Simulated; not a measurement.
## Single-point calculation, with input and output: Th3N4

The run: single-point calculation of Th3N4 (7 atoms in the cell). Method and program: DFT PBE, scalar-relativistic, plane waves, PAW, no spin polarisation.

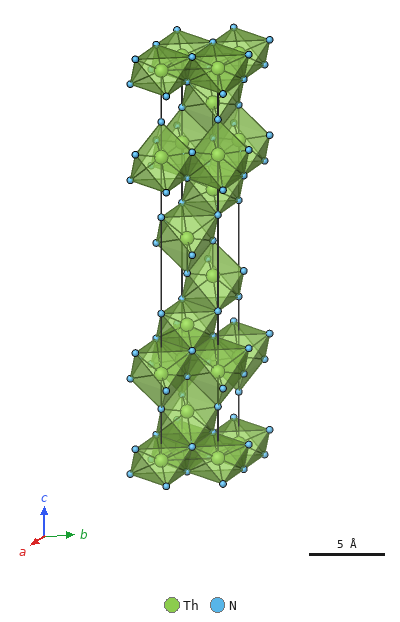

The structure (polyhedral view of the cell 3 times as large as that of the calculation, set on its symmetry axes, seen slightly off an axis; polyhedra are completed across the faces of the cell).

Input file
```yaml
crystal:
  lattice:
    - [1.9374993311, 1.1186157603, 9.1299968473]
    - [-1.9374993311, 1.1186157603, 9.1299968473]
    - [0.0, -2.2372315206, 9.1299968473]
  atoms:
    - { symbol: Th, position: [0.0, 0.0, 0.0] }
    - { symbol: Th, position: [0.2221, 0.2221, 0.2221] }
    - { symbol: Th, position: [0.7779, 0.7779, 0.7779] }
    - { symbol: "N", position: [0.132, 0.132, 0.132] }
    - { symbol: "N", position: [0.868, 0.868, 0.868] }
    - { symbol: "N", position: [0.3766, 0.3766, 0.3766] }
    - { symbol: "N", position: [0.6234, 0.6234, 0.6234] }
basis:
  ecutwfc: 420
  ecutrho_ratio: 4
kpoints:
  mp_grid: { grid: [8, 8, 8] }
hamiltonian:
  xc: pbe
scf:
  occupations: { method: gaussian, width: 0.05 }
output:
  forces: true
  stress: true
  eigenvalues: true
```

Run on 8 threads of Arm Neoverse V2, 24 GiB of memory available, shared host.

Command:
```bash
dft run input.yaml --threads 8 --pin off --max-ram 12288MiB --backend cpu --events-out ev --progress --plain --runs-dir out
```

Log
```
basis.fft_grid_basis auto: the FFT boxes are laid along the combinations [[1, 0, -1], [0, 1, -1], [0, 0, 1]] of the cell's own vectors, 3.875, 3.875 and 9.400 Å long. The dense box has 27×27×64 points. Along the cell's own vectors, as sized, it would have 64×64×64, 5.62 times as many. Of the 12 symmetry operations that the crystal satisfies within crystal.symmetry.tolerance (time reversal apart; of a slab, those that keep its plane) the dense box along the cell's own vectors carries 12, and the one as laid loses 8 of those. basis.fft_grid_basis: typed keeps the cell's own vectors: state it where this run's energies or levels are differenced outside the engine with another run's, or held beside a run that keeps those vectors.
Engine: dft, aarch64-unknown-linux-gnu
Pseudopotentials: kind: paw
Pseudopotential: Th, paw, valence charge 12, recommended cutoff 420 eV (normal), Th.paw
Pseudopotential: N, paw, valence charge 5, recommended cutoff 420 eV (normal), N.paw
Functional definition: PBE
  parameter kappa = 0.804
  parameter beta = 0.06672455060314922
  exchange = pbe_x(kappa = kappa, mu = beta*pi^2/3)
  correlation = pbe_c(beta = beta)
Crystal: 7 atoms, lattice volume = 118.726 Å³
Basis set: ecut = 420 eV, 2335 PW (Γ), FFT grids on a1−a3, a2−a3, a3, exchange–correlation on 54×54×128 points (8 copies of the dense FFT grid, shifted against one another)
Bands: 35, of which v1, the nominal top of the filled ones, is band 28 counted from 1 (27 counted from 0)
Symmetry: 12 space group operations
Space group: R-3m (ITA 166), of the structure as read, at distance tolerance 4.9e-5 Å
k-points: 65 of 512
Non-local potential: Th, projectors of the file, l = 0: 3, l = 1: 2, l = 2: 2, l = 3: 3
Non-local potential: N, projectors of the file, l = 0: 2, l = 1: 2, l = 2: 1
PAW form: soft (Blöchl's): semilocal exchange-correlation on the pseudo side does not see the compensation charge
PAW one-centre angular grid: Th, 590 points (default); XC on 64 Gauss nodes
PAW one-centre angular grid: N, 110 points (default); XC on 64 Gauss nodes
Initial density: superposition of atomic densities (neutral atoms: chi_scale 0, normalization atom), corrected by the library's trained network
Initial wavefunctions: pseudopotential atomic-orbital guess
Functional: x = pbe(κ = 0.804, μ = 0.2195149727645171), c = pbe(β = 0.06672455060314922)
SCF iter   1: F=—  HF=-41248.112388 eV  |F-HF|=—  |Δ(HF+E_count)|=         —  Δρ=3.74e-3  dr2=1.13e-2  ethr=1.77e-3  ⟨swp⟩=5.2  Hψ=10348  notcnv=0
preconditioner: auto → Resta (q_TF=auto, 2.407 Å⁻¹)  ε∞=5.3  [insulator: Δε(μ)=1.528 eV  Ē_g=11.555 eV  σ=0.050 eV  W_gap=1.00  n_scr=30 (ndim 8)  ℏωp=24.1 eV  f_vac=0.000  D(μ)=0.00/eV (n_scr^D=0)  ε∞_Penn≈5.3]
SCF iter   2: F=—  HF=-41248.115328 eV  |F-HF|=—  |Δ(HF+E_count)|=   2.94e-3  Δρ=2.08e-3  dr2=2.34e-3  ethr=2.02e-5  ⟨swp⟩=2.2  Hψ=4824  notcnv=0  defer=93
SCF iter   3: F=—  HF=-41248.116971 eV  |F-HF|=—  |Δ(HF+E_count)|=   1.64e-3  Δρ=9.64e-4  dr2=9.15e-4  ethr=4.17e-6  ⟨swp⟩=2.0  Hψ=3200  notcnv=0  defer=42
automatic band count: iteration 3 solves 34 bands in place of 35: the levels show a gap, and the empty bands left out lie too high to hold charge; the band table lists the bands solved (type scf.n_extra_bands for more)
SCF iter   4: F=—  HF=-41248.117242 eV  |F-HF|=—  |Δ(HF+E_count)|=   2.71e-4  Δρ=2.02e-4  dr2=5.21e-5  ethr=1.63e-6  ⟨swp⟩=2.0  Hψ=3123  notcnv=0  defer=42
SCF iter   5: F=—  HF=-41248.117280 eV  |F-HF|=—  |Δ(HF+E_count)|=   3.81e-5  Δρ=8.41e-5  dr2=9.79e-6  ethr=9.31e-8  ⟨swp⟩=2.8  Hψ=3774  notcnv=0  defer=47
SCF iter   6: F=—  HF=-41248.117283 eV  |F-HF|=—  |Δ(HF+E_count)|=   3.17e-6  Δρ=6.05e-5  dr2=5.59e-6  ethr=1.75e-8  ⟨swp⟩=2.0  Hψ=3138  notcnv=0  defer=48
SCF iter   7: F=—  HF=-41248.117283 eV  |F-HF|=—  |Δ(HF+E_count)|=   2.83e-7  Δρ=1.19e-5  dr2=1.43e-7  ethr=9.97e-9  ⟨swp⟩=2.0  Hψ=3104  notcnv=0  defer=48
SCF iter   8: F=-41248.117283 eV  HF=-41248.117283 eV  |F-HF|=5.60e-9  |Δ(HF+E_count)|=   1.84e-7  Δρ=1.98e-6  dr2=4.47e-9  ethr=1.79e-10  ⟨swp⟩=9.4  Hψ=9795  notcnv=0
SCF 1 converged in 8 iterations: F = -41248.117283 eV  dr2 = 4.47e-9
  greatest PAW one-centre occupation: 0.979 electrons in one spin orbital (limit 2), on the Th atom at site 2 (counted from 0), in its partial waves of l = 0
```

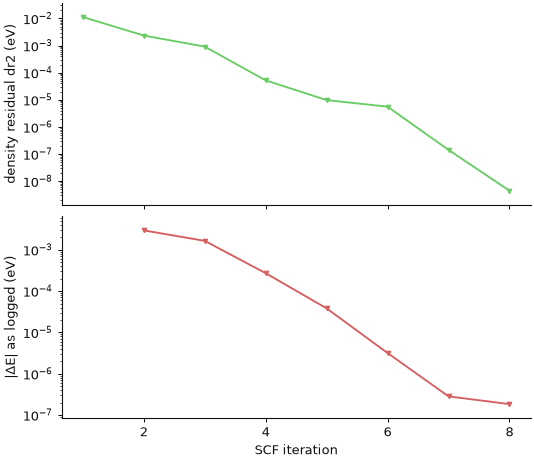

Convergence of the self-consistent field: density residual dr2 and size of the energy change against the SCF iteration. The residual falls at every step.

```
SCF converged after 8 iterations
Free energy (F): -41248.117283 eV
Harris-Foulkes:  -41248.117283 eV  (|F-HF|=5.60e-9)
Internal energy: -41248.117283 eV  (E = F + TS)
E sigma→0 (E₀):  -41248.117283 eV
Fermi energy:    14.520252 eV
--- Per-component energies (eV) ---
  E_band       = 111.443973
  E_kinetic    = 1202.795900
  E_local      = -1620.028055  (includes V_loc(G=0)·N_el)
  E_nonlocal   = 660.209522
  E_hartree    = 462.963740
  E_xc         = -1410.963157
  E_vxc        = -842.969209  (∫ρ·V_xc dr)
  E_paw        = -36653.833979  (= ΣΔE_a)
  E_vpaw       = -214.492294  (= ΣTr[D̂ρ^β])
  E_aug_tail   = 0.000371  (compensation charges beyond the density's cutoff)
  E_ewald      = -3889.261626
  E_smearing   = -0.000000  (= −TS)
  E_closure    = 0.000000  (closes the sum)
  Σ components = -41248.117283   (vs F -41248.117283, Δ=0.00e0)
--- Forces (eV/Å), atoms counted from 1 ---
  atom   1  Th     0.00000000     0.00000000     0.00000000
  atom   2  Th     0.00000000     0.00000000     0.03314742
  atom   3  Th     0.00000000    -0.00000000    -0.03314742
  atom   4  N      0.00000000    -0.00000000     0.12322138
  atom   5  N      0.00000000     0.00000000    -0.12322138
  atom   6  N      0.00000000    -0.00000000     0.09230536
  atom   7  N      0.00000000     0.00000000    -0.09230536
  max |Σ_I F_I| component: 2.78e-17 eV/Å
--- Stress (GPa, compression-positive) ---
        0.892606       0.000000      -0.000000
        0.000000       0.892606       0.000000
       -0.000000       0.000000       0.592853
  P = ⅓ Tr σ = 0.7927 GPa (7.927 kbar)
--- Band table (eV; the first three rows and the last of 65) ---
  k-point 0: bands = ["-24.2132", "-24.0392", "-23.9701", "-3.6047", "-3.3725", "-1.9077", "-1.9077", "-1.8250", "-1.8250", "-1.6757", "-1.6757", "-1.5363", "0.8814", "0.9015", "2.4266", "2.9751", "10.3111", "10.3111", "10.5350", "10.7196", "10.7196", "11.2521", "11.3834", "11.4606", "11.4606", "12.7486", "12.7486", "13.2147", "15.6494", "15.9704", "16.2379", "16.2379", "16.7387", "16.8927"]
  k-point 1: bands = ["-24.2013", "-24.0270", "-23.9611", "-3.6350", "-3.3176", "-2.3521", "-2.1762", "-1.9973", "-1.9784", "-1.8809", "-1.7027", "-1.5691", "1.3812", "1.4692", "2.5466", "2.8097", "10.2632", "10.4294", "10.5285", "10.9157", "10.9449", "10.9509", "11.5167", "11.5326", "12.1253", "12.3903", "12.7566", "13.0962", "15.6988", "15.8175", "16.4020", "16.6147", "16.7170", "16.9026"]
  k-point 2: bands = ["-24.1728", "-23.9959", "-23.9404", "-3.7793", "-3.4949", "-2.9423", "-2.7439", "-2.2655", "-2.1262", "-2.0214", "-1.7741", "-1.6599", "1.9701", "2.1970", "2.5492", "3.0290", "10.1454", "10.4601", "10.9834", "11.1014", "11.2334", "11.3261", "11.5497", "11.8904", "12.3470", "12.4976", "12.8458", "13.0002", "15.4579", "16.1093", "16.6423", "16.7556", "16.9641", "17.1279"]
  k-point 64: bands = ["-24.2093", "-24.0521", "-23.9611", "-3.8829", "-2.7528", "-2.0484", "-1.9347", "-1.9347", "-1.7595", "-1.7595", "-1.7144", "-1.7144", "0.8575", "1.5841", "1.7885", "3.1391", "10.3984", "10.4613", "10.4613", "10.5504", "10.5504", "10.8616", "11.4148", "11.4148", "12.2331", "12.6816", "12.8382", "12.8382", "15.8016", "16.3919", "16.3919", "16.5236", "16.5317", "16.7325"]
```

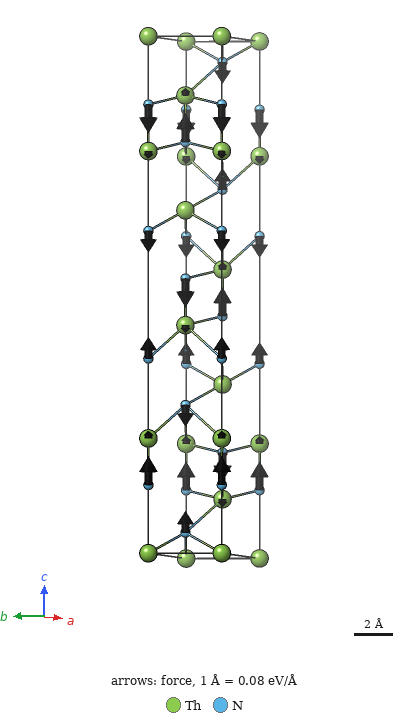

Forces on the atoms as black arrows (ball-and-stick view of the cell 3 times as large as that of the calculation, set on its symmetry axes, seen at an oblique angle). The largest act on N4, N5 (0.12 eV/Å); N6, N7 (0.09 eV/Å). Atoms are counted from 1 in the order of the input and aren't labelled in the picture. The geometry is not a stationary point of this energy.

Results in brief

| quantity | value |
| --- | --- |
| outcome | converged |
| space group (tolerance 0.01 Å) | R-3m (166) |
| electrons treated | 56 |
| free energy | −41248.1173 eV |
| Fermi energy | 14.520 eV |
| gap on the k-point mesh | 1.54 eV |
| pressure | 0.79 GPa |
| largest force (length of the vector) | 0.123 eV/Å |
| wall time | 2.9 s (CPU time 18 s) |
| peak memory | 0.68 GiB |

Spin–orbit coupling is left out, which matters for Th.
